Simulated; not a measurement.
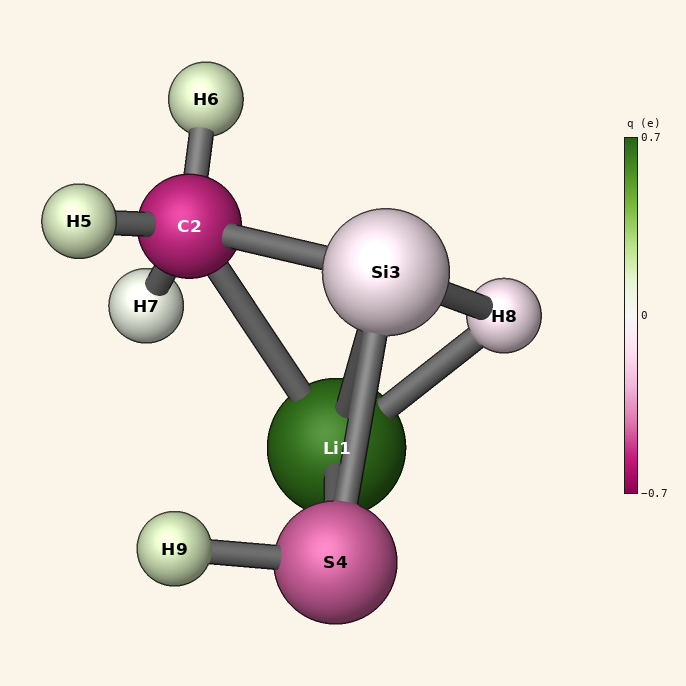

Atoms are coloured by their Mulliken charges. The computed structure is the end point of a PBE0-D4/def2-TZVP optimisation. No frequency run is at hand to confirm it as a minimum. Method: RKS PBE0-D4/def2-TZVP.

**Which atom carries the highest charge (most positive or least negative)?**

Li1 (0.65 e).

**And the lowest?**

C2 (−0.54 e).

Give the Mulliken charges atom by atom.

```tsv
atom	value (e)
Li1	0.65
C2	−0.54
Si3	−0.09
S4	−0.45
H5	0.16
H6	0.15
H7	0.06
H8	−0.11
H9	0.17
```

Mulliken values depend strongly on the basis set and can even reverse the polarity of a bond.

Timing: the PBE0-D4/def2-TZVP run behind this (9 atoms in its input) took 23 s of wall time on 2 threads of Intel Xeon 6975P-C. The host was shared, and the program was a development build.
